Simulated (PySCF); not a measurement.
# C₅H₁₁ClSi: a tour of settings, part 2 of 2

PySCF 2.14.0. Atoms count from 0. Earlier steps stand in the parts before.

## (6) J couplings: B97-D/6-31G

Job settings and geometry (Å):

```
{"job": {"kind": "j", "xc": "B97-D", "basis": "6-31G", "scf": {"damp": 0.9, "max_cycle": 63}}, "charge": 0, "multiplicity": 1}
C     -1.461299     1.385897    -0.228989
C     -1.124382    -0.058457    -0.595579
C     -1.388130    -0.975600     0.597504
Si     0.678342    -0.232958    -1.219875
C      1.844194     0.329627     0.150290
C      2.487762    -0.508457     0.941987
Cl     3.530401    -0.003635     2.225280
H     -1.297147     2.051441    -1.073608
H     -2.504582     1.471224     0.073330
H     -0.843104     1.723230     0.600315
H     -1.798150    -0.362403    -1.404125
H     -2.422625    -0.886324     0.927723
H     -0.741932    -0.712018     1.432979
H     -1.202899    -2.015558     0.337096
H      0.948814    -1.635514    -1.550781
H      0.886239     0.626121    -2.390784
H      1.974924     1.391507     0.309653
H      2.424814    -1.581807     0.855928
```

With the program's defaults for keys left out, this is: B97-D/6-31G indirect spin-spin coupling, non-relativistic, gas phase.

The program printed:

```text
damping 0.90 in the first 6 cycles
final grid: 138808 points
cycle   1  E = -946.4475371359  dE =  4.484e-01  |g| = 6.054e-01  |ddm| = 3.856e+00
cycle   2  E = -946.4930753361  dE = -4.554e-02  |g| = 4.521e-01  |ddm| = 1.589e-01
cycle   3  E = -946.5181753694  dE = -2.510e-02  |g| = 3.414e-01  |ddm| = 1.196e-01
cycle   4  E = -946.5323443092  dE = -1.417e-02  |g| = 2.605e-01  |ddm| = 9.117e-02
cycle   5  E = -946.5405196323  dE = -8.175e-03  |g| = 2.008e-01  |ddm| = 7.039e-02
cycle   6  E = -946.5315446480  dE =  8.975e-03  |g| = 2.756e-01  |ddm| = 5.734e-01
cycle   7  E = -946.4944671272  dE =  3.708e-02  |g| = 4.581e-01  |ddm| = 7.738e-01
cycle   8  E = -946.5503672583  dE = -5.590e-02  |g| = 9.591e-02  |ddm| = 5.150e-01
cycle   9  E = -946.5531575363  dE = -2.790e-03  |g| = 1.249e-02  |ddm| = 1.147e-01
cycle  10  E = -946.5531989241  dE = -4.139e-05  |g| = 3.653e-03  |ddm| = 1.862e-02
cycle  11  E = -946.5532027805  dE = -3.856e-06  |g| = 9.245e-04  |ddm| = 5.759e-03
cycle  12  E = -946.5532030120  dE = -2.315e-07  |g| = 2.360e-04  |ddm| = 1.328e-03
cycle  13  E = -946.5532030300  dE = -1.795e-08  |g| = 5.243e-05  |ddm| = 4.251e-04
cycle  14  E = -946.5532030308  dE = -8.195e-10  |g| = 2.340e-05  |ddm| = 1.180e-04
converged SCF energy = -946.5532030308

Indirect spin-spin couplings (Hz)
  i      j    bonds     total        FC       PSO       DSO        SD
  0 C    1 C    1     41.448    41.397    -0.170     0.221         -
  0 C    2 C    2     -1.253    -1.146    -0.118     0.011         -
  0 C    3 Si   2      1.103     0.959     0.096    -0.008     0.057
  0 C    4 C    3      0.747     0.727    -0.013     0.033         -
  0 C    7 H    1    135.088   133.211     1.075     0.802         -
  0 C    8 H    1    138.659   136.859     1.012     0.788         -
  0 C    9 H    1    137.484   135.642     0.998     0.844         -
  0 C   10 H    2     -4.787    -4.855     0.146    -0.078         -
  0 C   11 H    3      3.290     3.228     0.021     0.041         -
  0 C   12 H    3      2.238     2.180     0.013     0.046         -
  0 C   13 H    3     10.568    10.817     0.172    -0.421         -
  0 C   14 H    3      5.013     5.312     0.084    -0.383         -
  0 C   15 H    3      0.921     0.891     0.018     0.011         -
  0 C   16 H    4      0.318     0.207    -0.039     0.149         -
  1 C    2 C    1     41.567    41.569    -0.223     0.222         -
  1 C    3 Si   1    -73.625   -73.512     1.334    -0.116    -1.332
  1 C    4 C    2     -1.982    -1.993    -0.017     0.028         -
  1 C    5 C    3      3.175     3.134     0.048    -0.007         -
  1 C    7 H    2     -3.455    -3.542     0.139    -0.052         -
  1 C    8 H    2     -4.528    -4.634     0.182    -0.076         -
  1 C    9 H    2     -3.965    -4.107     0.162    -0.019         -
  1 C   10 H    1    140.153   137.886     1.094     1.174         -
  1 C   11 H    2     -4.461    -4.564     0.176    -0.073         -
  1 C   12 H    2     -4.137    -4.293     0.166    -0.010         -
  1 C   13 H    2     -3.442    -3.526     0.129    -0.046         -
  1 C   14 H    2     -1.177    -1.049    -0.042    -0.087         -
  1 C   15 H    2     -1.083    -0.948    -0.037    -0.099         -
  1 C   16 H    3      0.253     0.259     0.027    -0.033         -
  1 C   17 H    4     -1.224    -1.202     0.007    -0.029         -
  2 C    3 Si   2      0.903     0.767     0.091    -0.010     0.055
  2 C    4 C    3      0.577     0.557    -0.005     0.026         -
  2 C    7 H    3     10.508    10.757     0.173    -0.422         -
  2 C    8 H    3      2.939     2.883     0.024     0.032         -
  2 C    9 H    3      2.470     2.406     0.009     0.055         -
  2 C   10 H    2     -4.640    -4.696     0.130    -0.074         -
  2 C   11 H    1    138.443   136.623     1.022     0.797         -
  2 C   12 H    1    138.207   136.380     0.968     0.858         -
  2 C   13 H    1    134.854   132.960     1.079     0.815         -
  2 C   14 H    3      1.193     1.147     0.012     0.034         -
  2 C   15 H    3      4.910     5.211     0.085    -0.386         -
  2 C   16 H    4     -0.154    -0.101     0.057    -0.111         -
  2 C   17 H    5      0.188     0.099    -0.038     0.126         -
  3 Si   4 C    1    -74.189   -74.917     1.722    -0.115    -0.879
  3 Si   5 C    2     -4.112    -3.950    -0.149    -0.005    -0.008
  3 Si   7 H    3     -2.663    -2.667     0.012    -0.053     0.045
  3 Si   8 H    3    -15.318   -15.394    -0.147     0.262    -0.038
  3 Si   9 H    3     -2.779    -2.769    -0.026    -0.033     0.048
  3 Si  10 H    2      6.262     6.110     0.231     0.030    -0.109
  3 Si  11 H    3    -15.612   -15.695    -0.146     0.262    -0.033
  3 Si  12 H    3     -3.102    -3.088    -0.021    -0.048     0.055
  3 Si  13 H    3     -2.453    -2.455     0.010    -0.054     0.046
  3 Si  14 H    1   -204.268  -204.663     1.272    -0.360    -0.517
  3 Si  15 H    1   -203.465  -203.945     1.363    -0.347    -0.536
  3 Si  16 H    2     -0.044    -0.394     0.281     0.099    -0.031
  3 Si  17 H    3     -6.065    -6.033     0.036    -0.072     0.004
  4 C    5 C    1     75.101    81.869    -7.009     0.241         -
  4 C    8 H    4     -0.430    -0.358     0.100    -0.172         -
  4 C    9 H    4      0.509     0.187    -0.066     0.389         -
  4 C   10 H    3      4.878     5.107     0.092    -0.321         -
  4 C   11 H    4     -0.555    -0.478     0.106    -0.183         -
  4 C   12 H    4      0.299    -0.018    -0.043     0.360         -
  4 C   13 H    4     -0.151    -0.144     0.017    -0.024         -
  4 C   14 H    2     -3.178    -2.930    -0.134    -0.114         -
  4 C   15 H    2     -2.201    -2.066    -0.064    -0.071         -
  4 C   16 H    1    154.181   152.754     0.337     1.090         -
  4 C   17 H    2      3.550     4.842    -0.941    -0.351         -
  5 C    9 H    5      0.217     0.111     0.028     0.078         -
  5 C   10 H    4      0.434     0.579     0.092    -0.238         -
  5 C   11 H    5      0.282     0.333     0.079    -0.130         -
  5 C   12 H    5      0.560     0.269    -0.064     0.355         -
  5 C   14 H    3      2.655     2.607    -0.084     0.131         -
  5 C   15 H    3      9.047     9.259     0.070    -0.282         -
  5 C   16 H    2    -12.907   -11.335    -1.322    -0.249         -
  5 C   17 H    1    193.191   192.174    -0.112     1.129         -
  7 H    8 H    2    -16.914   -15.623     1.003    -2.294         -
  7 H    9 H    2    -16.407   -15.225     0.965    -2.147         -
  7 H   10 H    3      2.582     2.699     0.076    -0.193         -
  7 H   11 H    4     -1.023    -0.154     0.587    -1.456         -
  7 H   12 H    4     -0.991    -0.134     0.576    -1.432         -
  7 H   13 H    4      1.749     2.724     0.745    -1.721         -
  7 H   14 H    4     -0.764     0.400     0.250    -1.414         -
  7 H   15 H    4      1.094     0.306    -0.404     1.192         -
  7 H   16 H    5      0.357    -0.012    -0.148     0.517         -
  7 H   17 H    6     -0.552    -0.013     0.294    -0.833         -
  8 H    9 H    2    -16.572   -15.366     0.945    -2.152         -
  8 H   10 H    3      4.497     4.609     0.020    -0.132         -
  8 H   11 H    4      0.774     0.029    -0.638     1.383         -
  8 H   12 H    4     -0.383    -0.077     0.148    -0.454         -
  8 H   13 H    4     -1.053    -0.201     0.574    -1.427         -
  8 H   14 H    4      1.901     2.850     0.460    -1.409         -
  8 H   15 H    4     -1.287    -0.632     0.424    -1.079         -
  8 H   17 H    6     -0.441     0.007     0.314    -0.762         -
  9 H   10 H    3     11.509    13.076     1.012    -2.579         -
  9 H   11 H    4     -0.288    -0.031     0.107    -0.364         -
  9 H   12 H    4      0.968     0.125    -0.671     1.515         -
  9 H   13 H    4     -0.944    -0.071     0.584    -1.456         -
  9 H   14 H    4     -1.330    -0.177     0.289    -1.442         -
  9 H   15 H    4     -0.499    -0.175     0.100    -0.424         -
  9 H   16 H    5      1.771     0.555    -0.632     1.847         -
  9 H   17 H    6     -0.216     0.001     0.115    -0.332         -
 10 H   11 H    3      4.008     4.148     0.039    -0.179         -
 10 H   12 H    3     11.307    12.857     1.004    -2.553         -
 10 H   13 H    3      2.912     2.986     0.043    -0.117         -
 10 H   14 H    3      0.738     0.911    -0.023    -0.150         -
 10 H   15 H    3      0.900     1.064    -0.015    -0.149         -
 10 H   16 H    4     -1.053    -0.270     0.468    -1.251         -
 10 H   17 H    5     -0.381     0.082     0.251    -0.715         -
 11 H   12 H    2    -16.592   -15.401     0.929    -2.120         -
 11 H   13 H    2    -16.904   -15.630     0.990    -2.265         -
 11 H   14 H    4     -1.224    -0.572     0.421    -1.073         -
 11 H   15 H    4      1.862     2.821     0.467    -1.426         -
 11 H   16 H    5     -0.469     0.006     0.369    -0.845         -
 11 H   17 H    6     -0.202     0.076     0.243    -0.522         -
 12 H   13 H    2    -16.549   -15.414     0.929    -2.064         -
 12 H   14 H    4     -0.426    -0.184     0.048    -0.290         -
 12 H   15 H    4     -1.337    -0.158     0.292    -1.472         -
 12 H   16 H    5      0.185    -0.011    -0.075     0.270         -
 12 H   17 H    6      0.886     0.178    -0.384     1.092         -
 13 H   14 H    4      1.229     0.378    -0.440     1.292         -
 13 H   15 H    4     -0.787     0.361     0.251    -1.398         -
 13 H   16 H    5     -0.602     0.008     0.369    -0.980         -
 13 H   17 H    6      0.621     0.020    -0.319     0.920         -
 14 H   15 H    2     -5.896    -4.157     0.050    -1.789         -
 14 H   16 H    3      5.834     7.435     0.451    -2.053         -
 14 H   17 H    4      1.047    -0.017    -0.463     1.527         -
 15 H   16 H    3      2.120     2.070     0.005     0.044         -
 15 H   17 H    4     -2.030    -1.024     0.184    -1.190         -
 16 H   17 H    3     12.508    14.769     0.654    -2.915         -
```

Wall time 20 s (1 thread of Intel Xeon Platinum 8488C, shared host); peak memory 0.49 GiB.

Despite heavy damping, the SCF converged in 14 cycles.

The basis is not made for couplings: without tight functions at the nuclei these values are rough.

Couplings of 1 Hz or more, nine at most for each number of bonds, with means over like pairs (isotopes 13C, 1H, 29Si):

```
   pair  bonds  J (Hz)  Fermi contact (Hz)  dihedral (°)
Si3–H14      1  -203.9              -204.3             –
 C5–H17      1   193.2               192.2             –
 C4–H16      1   154.2               152.8             –
 C1–H10      1   140.2               137.9             –
  C0–H7      1   137.1               135.3             –
  C4–C5      1    75.1                81.9             –
 Si3–C4      1   -74.2               -74.9             –
 C1–Si3      1   -73.6               -73.5             –
  C0–C1      1    41.5                41.5             –
  H7–H8      2   -16.7               -15.4             –
 C5–H16      2   -12.9               -11.3             –
Si3–H10      2     6.3                 6.1             –
H14–H15      2    -5.9                -4.2             –
 C0–H10      2    -4.7                -4.8             –
 Si3–C5      2    -4.1                -4.0             –
  C1–H7      2    -4.0                -4.1             –
 C4–H17      2     3.5                 4.8             –
 C4–H14      2    -2.7                -2.5             –
H16–H17      3    12.5                14.8          -180
 Si3–H7      3    -7.0                -7.0             –
 H7–H10      3     6.1                 6.7             –
Si3–H17      3    -6.1                -6.0             2
 C5–H14      3     5.9                 5.9             –
 C0–H11      3     5.3                 5.4             –
 C4–H10      3     4.9                 5.1           179
H14–H16      3     4.0                 4.8             –
  C1–C5      3     3.2                 3.1           101
 C1–H17      4    -1.2                -1.2             –
H10–H16      4    -1.1                -0.3             –
```

The spin-dipole term was solved for some atoms only; pairs without it lack that part.

The response was solved for the nuclei of C, H, Si alone, so couplings that need other nuclei can be missing.

Quadrupole couplings from the field gradients of the same density:

```
atom  isotope  eQq/h (MHz)     η
 Cl6     35Cl        -65.5  0.16
```

Shifts (PBE0/pcSseg-1, scaled to CDCl3 for protons on carbon, raw for the others) and these couplings together give the proton spectrum at 500 MHz below. Couplings to quadrupolar nuclei are left out.

1H NMR δ 6.17 (m, 1H), 6.07 (m, 1H), 4.30 (m, 2H), 1.14 (d, J = 6.1 Hz, 6H), 1.08 (m, 1H).

## (7) Side by side: NMR shifts

Shifts (ppm) of some atoms, chosen among heavy atoms and hydrogens apart, means over like atoms, with basis size and wall time:

```csv
run,C5,C4,C0,C1,H14,H10,Si3,functions,time
PBE0/pcSseg-1,147.0,130.9,20.4,17.1,4.30,1.03,-36.7,188,28 s
PW91/6-311G**,143.0,126.6,20.9,21.6,4.59,1.34,-37.3,208,81 s
B97-D/pcSseg-1,140.9,124.2,21.5,20.4,4.22,1.14,-39.0,188,40 s
```

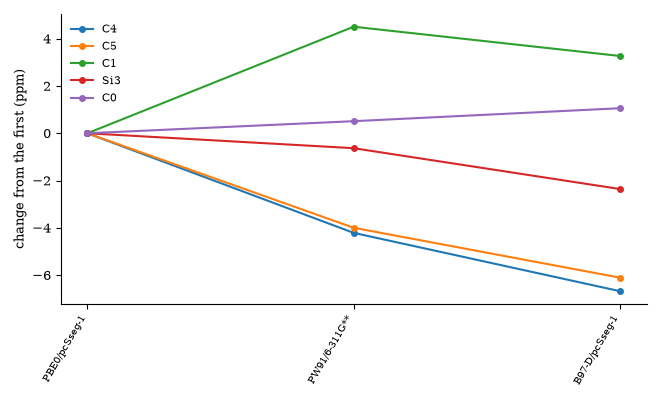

How five of the tabulated atoms move from run to run.

## (8) Results

The summary covers parts 1 to 2.

```
                                                               quantity                             value
13C shifts against TMS (PBE0/pcSseg-1, means over atoms taken as alike)      147.0, 130.9, 20.4, 17.1 ppm
 1H shifts against TMS (PBE0/pcSseg-1, means over atoms taken as alike)  6.43, 6.32, 4.30, 1.10, 1.03 ppm
                                29Si shifts against TMS (PBE0/pcSseg-1)                         -36.7 ppm
                                35Cl shifts against HCl (PBE0/pcSseg-1)                           282 ppm
                                        lowest singlet (PBE0/def2-SVPD)       6.09 eV (204 nm), f = 0.310
                                                         lowest triplet                           4.04 eV
                            largest coupling of the table (B97-D/6-31G)       1J(Si,H) Si3–H14, -203.9 Hz
                                               range of the shift of C4                124.2 to 130.9 ppm
```

In words: Single values in the summary come from the first run of each kind that ended normally (PBE0/pcSseg-1; PBE0/def2-SVPD; B97-D/6-31G), which need not be the best level. At PBE0/pcSseg-1: Shielding is most anisotropic at Cl6 (span 544 ppm, paramagnetic term -477 ppm). The lowest singlet, at 6.09 eV, is HOMO→LUMO 0.90 and is bright. The lowest triplet lies 2.05 eV below the lowest singlet (triplets in Tamm-Dancoff, singlets in full TDDFT). Of the pairs tabulated at B97-D/6-31G, Si3–H14 (mean over like pairs) couples most strongly (-203.9 Hz; Fermi contact -204.3 Hz). Couplings across rotatable bonds belong to this one conformer; where others are populated, the observed values are averages. Among the atoms with a shift in every run: Across the 3 runs the shift of C4 moves most, between 124.2 (B97-D/pcSseg-1) and 130.9 ppm (PBE0/pcSseg-1). Most of that comes from the computed reference, not from the atom's own shielding. Couplings from bases without tight functions are rough.
